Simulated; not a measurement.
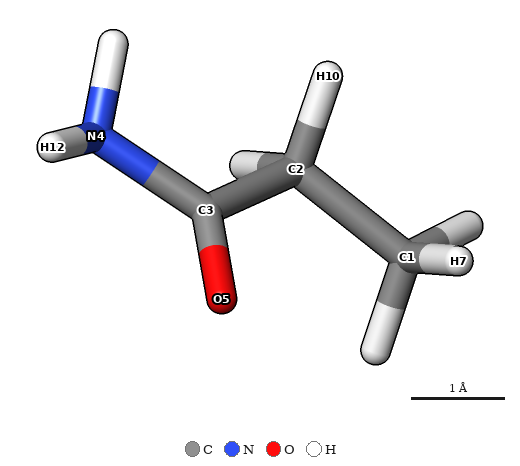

**Figure 1.** The structure as given in the input (stick view, seen at a tilt; atoms are numbered from 1 in the order of the input). Bond lengths as drawn: C–C 1.54 to 1.55 Å, C–H 1.09 Å, C–N 1.45 Å, C–O 1.22 Å and H–N 1.03 Å.

## Geometry relaxation, with input and output: C$_{3}$H$_{7}$NO (charge +1) (part 1 of 2)

- system: C$_{3}$H$_{7}$NO (propionamide), charge +1, multiplicity 2
- method: HF/STO-3G, UHF

The geometry was optimised with HF/STO-3G. Figures and captions count atoms from 1; the log counts them from 0 in places.

### What the program printed
```
The last accepted step is kept in runs//last_step.txt (removed where the run ends without a failure and the disk answers)
Functional definition: HF
  name "HF"
  exchange = exact_x
  correlation = 0
491 factors; integrals over basis functions are off by at most 1.5e-5 eV
mean field evaluation 1: about -6623.9731 eV, gradient 2.5e1 eV
mean field evaluation 2: about -6624.1452 eV, gradient 2.5e1 eV
mean field evaluation 4: about -6628.9263 eV, gradient 4.3e0 eV
mean field evaluation 8: about -6629.7454 eV, gradient 8.4e-1 eV
mean field evaluation 16: about -6629.9314 eV, gradient 1.5e-5 eV
mean field evaluation 32: about -6629.0134 eV, gradient 1.4e0 eV
mean field evaluation 64: about -6629.4092 eV, gradient 4.3e-1 eV
mean field evaluation 96: about -6629.9314 eV, gradient 5.7e-3 eV
mean field -6629.93144533 eV, -243.6454866870 hartree, gradient 1.5e-5 eV, S^2 0.773305; 2 other end points of the search recorded, 0 dependent functions left out
the calculation of the forces begins
reference -6629.93144533 eV, -243.6454866870 hartree; 20, 19 occupied and 12, 13 virtual orbitals, 491 factors
relax step   1: F+E_penalty+E_count = -6629.93144533 eV  Δ(F+E_penalty+E_count) = +0.000e0 eV  max|allowed force component| = 1.006e1 eV/Å  Δτ_max = 0.0000 Å  (156 SCF iters, accepted)
these checks for a lower state are left out or cut short: starts, cluster_reference, orbital_swaps, neighbouring_geometries, increment
491 factors; integrals over basis functions are off by at most 1.7e-5 eV
mean field -6630.63550705 eV, -243.6713604777 hartree, gradient 2.1e-5 eV, S^2 0.765901; 0 other end points of the search recorded, 0 dependent functions left out
the calculation of the forces begins
reference -6630.63550705 eV, -243.6713604777 hartree; 20, 19 occupied and 12, 13 virtual orbitals, 491 factors
relax step   2: F+E_penalty+E_count = -6630.63550705 eV  Δ(F+E_penalty+E_count) = -7.041e-1 eV  max|allowed force component| = 3.038e0 eV/Å  Δτ_max = 0.1242 Å  (49 SCF iters, accepted)
these checks for a lower state are left out or cut short: starts, cluster_reference, orbital_swaps, neighbouring_geometries, increment
491 factors; integrals over basis functions are off by at most 1.9e-5 eV
mean field -6630.81553688 eV, -243.6779764520 hartree, gradient 2.3e-5 eV, S^2 0.759794; 0 other end points of the search recorded, 0 dependent functions left out
the calculation of the forces begins
reference -6630.81553688 eV, -243.6779764520 hartree; 20, 19 occupied and 12, 13 virtual orbitals, 491 factors
relax step   3: F+E_penalty+E_count = -6630.81553688 eV  Δ(F+E_penalty+E_count) = -1.800e-1 eV  max|allowed force component| = 4.323e0 eV/Å  Δτ_max = 0.1780 Å  (52 SCF iters, accepted)
these checks for a lower state are left out or cut short: starts, cluster_reference, orbital_swaps, neighbouring_geometries, increment
491 factors; integrals over basis functions are off by at most 1.8e-5 eV
mean field -6630.87982406 eV, -243.6803389625 hartree, gradient 2.0e-5 eV, S^2 0.759806; 0 other end points of the search recorded, 0 dependent functions left out
the calculation of the forces begins
reference -6630.87982406 eV, -243.6803389625 hartree; 20, 19 occupied and 12, 13 virtual orbitals, 491 factors
relax step   4: F+E_penalty+E_count = -6630.87982406 eV  Δ(F+E_penalty+E_count) = -6.429e-2 eV  max|allowed force component| = 1.858e0 eV/Å  Δτ_max = 0.2000 Å  (52 SCF iters, accepted)
these checks for a lower state are left out or cut short: starts, cluster_reference, orbital_swaps, neighbouring_geometries, increment
491 factors; integrals over basis functions are off by at most 1.6e-5 eV
mean field -6631.04459683 eV, -243.6863942501 hartree, gradient 2.1e-5 eV, S^2 0.759959; 0 other end points of the search recorded, 0 dependent functions left out
the calculation of the forces begins
reference -6631.04459683 eV, -243.6863942501 hartree; 20, 19 occupied and 12, 13 virtual orbitals, 491 factors
relax step   5: F+E_penalty+E_count = -6631.04459683 eV  Δ(F+E_penalty+E_count) = -1.648e-1 eV  max|allowed force component| = 1.199e0 eV/Å  Δτ_max = 0.0893 Å  (52 SCF iters, accepted)
these checks for a lower state are left out or cut short: starts, cluster_reference, orbital_swaps, neighbouring_geometries, increment
491 factors; integrals over basis functions are off by at most 1.7e-5 eV
mean field evaluation 128: about -6630.8976 eV, gradient 7.4e-2 eV
mean field -6631.06392587 eV, -243.6871045790 hartree, gradient 1.6e-5 eV, S^2 0.760098; 0 other end points of the search recorded, 0 dependent functions left out
the calculation of the forces begins
reference -6631.06392587 eV, -243.6871045790 hartree; 20, 19 occupied and 12, 13 virtual orbitals, 491 factors
relax step   6: F+E_penalty+E_count = -6631.06392587 eV  Δ(F+E_penalty+E_count) = -1.933e-2 eV  max|allowed force component| = 5.257e-1 eV/Å  Δτ_max = 0.0460 Å  (52 SCF iters, accepted)
these checks for a lower state are left out or cut short: starts, cluster_reference, orbital_swaps, neighbouring_geometries, increment
491 factors; integrals over basis functions are off by at most 1.7e-5 eV
mean field -6631.07510120 eV, -243.6875152651 hartree, gradient 5.5e-6 eV, S^2 0.759973; 0 other end points of the search recorded, 0 dependent functions left out
the calculation of the forces begins
reference -6631.07510120 eV, -243.6875152651 hartree; 20, 19 occupied and 12, 13 virtual orbitals, 491 factors
relax step   7: F+E_penalty+E_count = -6631.07510120 eV  Δ(F+E_penalty+E_count) = -1.118e-2 eV  max|allowed force component| = 2.556e-1 eV/Å  Δτ_max = 0.0246 Å  (38 SCF iters, accepted)
these checks for a lower state are left out or cut short: starts, cluster_reference, orbital_swaps, neighbouring_geometries, increment
491 factors; integrals over basis functions are off by at most 1.7e-5 eV
mean field -6631.07553981 eV, -243.6875313836 hartree, gradient 1.5e-5 eV, S^2 0.760026; 0 other end points of the search recorded, 0 dependent functions left out
the calculation of the forces begins
reference -6631.07553981 eV, -243.6875313836 hartree; 20, 19 occupied and 12, 13 virtual orbitals, 491 factors
relax step   8: F+E_penalty+E_count = -6631.07553981 eV  Δ(F+E_penalty+E_count) = -4.386e-4 eV  max|allowed force component| = 1.975e-1 eV/Å  Δτ_max = 0.0118 Å  (47 SCF iters, accepted)
these checks for a lower state are left out or cut short: starts, cluster_reference, orbital_swaps, neighbouring_geometries, increment
491 factors; integrals over basis functions are off by at most 1.7e-5 eV
mean field -6631.07607282 eV, -243.6875509714 hartree, gradient 1.4e-5 eV, S^2 0.760060; 0 other end points of the search recorded, 0 dependent functions left out
the calculation of the forces begins
reference -6631.07607282 eV, -243.6875509714 hartree; 20, 19 occupied and 12, 13 virtual orbitals, 491 factors
relax step   9: F+E_penalty+E_count = -6631.07607282 eV  Δ(F+E_penalty+E_count) = -5.330e-4 eV  max|allowed force component| = 2.043e-2 eV/Å  Δτ_max = 0.0071 Å  (47 SCF iters, accepted)
these checks for a lower state are left out or cut short: starts, cluster_reference, orbital_swaps, neighbouring_geometries, increment
491 factors; integrals over basis functions are off by at most 1.7e-5 eV
mean field -6631.07609978 eV, -243.6875519622 hartree, gradient 1.9e-5 eV, S^2 0.760066; 0 other end points of the search recorded, 0 dependent functions left out
the calculation of the forces begins
reference -6631.07609978 eV, -243.6875519622 hartree; 20, 19 occupied and 12, 13 virtual orbitals, 491 factors
relax step  10: F+E_penalty+E_count = -6631.07609978 eV  Δ(F+E_penalty+E_count) = -2.696e-5 eV  max|allowed force component| = 2.160e-3 eV/Å  Δτ_max = 0.0018 Å  (47 SCF iters, accepted)
491 factors; integrals over basis functions are off by at most 1.7e-5 eV
mean field evaluation 160: about -6629.2668 eV, gradient 6.3e0 eV
mean field evaluation 192: about -6630.3781 eV, gradient 2.4e-1 eV
mean field evaluation 224: about -6625.7860 eV, gradient 1.8e0 eV
mean field evaluation 256: about -6630.3817 eV, gradient 9.3e-5 eV
```

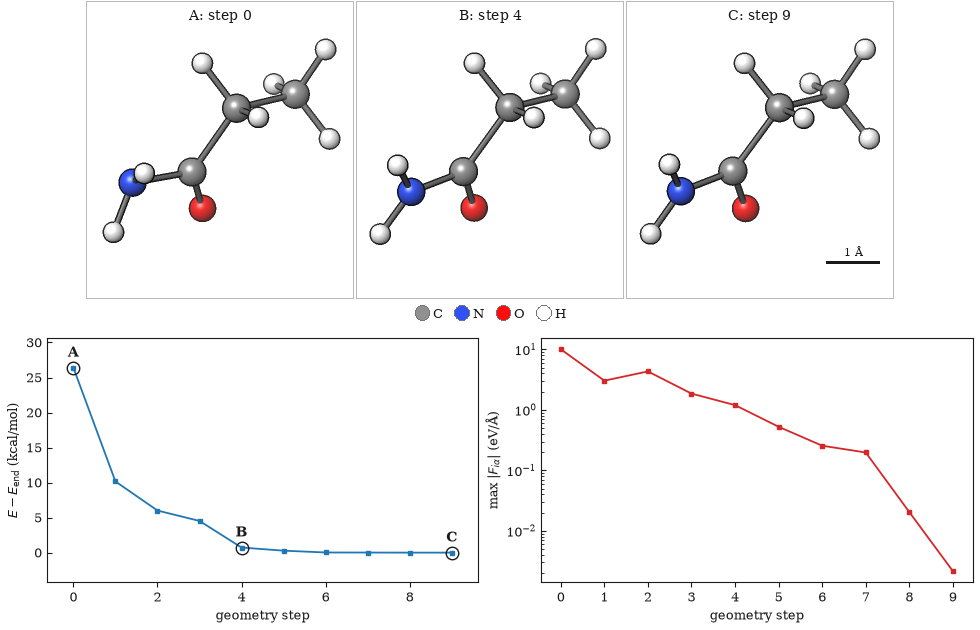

**Figure 2.** Frames of the relaxation (ball-and-stick view, seen at a tilt) above the curves, on which the letters mark them (the first geometry is step 0 here and step 1 in the log).

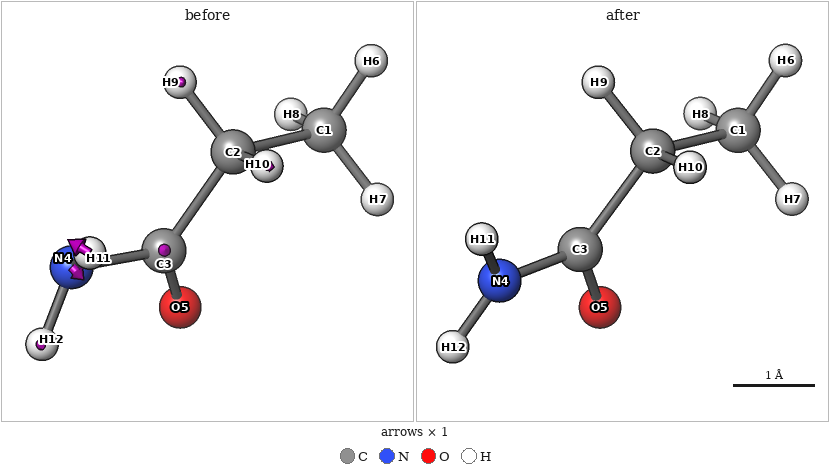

**Figure 3.** Before (left) and after (right) the relaxation, at one scale (ball-and-stick view, seen at a tilt). The pink arrows give the displacements, at true length. The atom that moves furthest after the best rigid fit is H11 (0.34 Å). By element the largest moves are H 0.34 Å, N 0.24 Å, C 0.14 Å, O 0.06 Å. Distances before and after: C3–O5 1.217 → 1.356 Å, C3–N4 1.445 → 1.322 Å, C1–C2 1.538 → 1.543 Å. Among the angles that change: C3–N4–H12 110.9° → 122.0°, C2–C3–N4 113.4° → 123.6°, C3–N4–H11 112.1° → 120.5°. Over 9 geometry steps the energy falls by 26.4 kcal/mol. The largest force component goes from 10 to 0.0022 eV/Å. (Atoms are counted from 1 in the order of the input.)

```
mean field -6631.07609978 eV, -243.6875519622 hartree, gradient 2.7e-5 eV, S^2 0.760066; 4 other end points of the search recorded, 0 dependent functions left out
the calculation of the forces begins
reference -6631.07609978 eV, -243.6875519622 hartree; 20, 19 occupied and 12, 13 virtual orbitals, 491 factors
Total energy: -6631.07609978 eV, -243.6875519622 hartree
Atom 0 at    -0.422814     1.662487    -0.228229 Å, force    -0.000034     0.001452     0.001378 eV/Å
Atom 1 at    -0.216720     0.339995     0.538678 Å, force    -0.000812    -0.000863     0.000089 eV/Å
Atom 2 at     0.324574    -0.797369    -0.356979 Å, force    -0.000333    -0.000023    -0.002146 eV/Å
Atom 3 at     0.542820    -2.027659     0.075192 Å, force     0.000548    -0.000108     0.000527 eV/Å
Atom 4 at     0.593668    -0.524121    -1.657337 Å, force     0.000610    -0.000087     0.001536 eV/Å
Atom 5 at    -0.798541     2.403876     0.470528 Å, force    -0.000050     0.000628    -0.000251 eV/Å
Atom 6 at     0.514692     2.021455    -0.643675 Å, force    -0.000831    -0.000043     0.000863 eV/Å
Atom 7 at    -1.148796     1.539699    -1.027062 Å, force     0.001065    -0.001280    -0.001761 eV/Å
Atom 8 at    -1.152994    -0.027873     0.966037 Å, force    -0.000904     0.000269     0.001744 eV/Å
Atom 9 at     0.505427     0.455254     1.351477 Å, force     0.001199    -0.000433    -0.001709 eV/Å
Atom 10 at     0.352284    -2.278641     1.053960 Å, force     0.000295    -0.000017    -0.000292 eV/Å
Atom 11 at     0.906389    -2.767102    -0.542589 Å, force    -0.000754     0.000504     0.000023 eV/Å
Dipole moment:     0.132963    -0.800492     0.352908 e Å
```

Cost: the run behind this (12 atoms in its input) took 11 s on one thread of Arm Neoverse V2. Command: `dft run run.yaml --threads 1 --pin off --max-ram 3480MiB --events-out events.jsonl --progress --plain --runs-dir runs`. The host was shared, so the time is rough. The program was a development build.
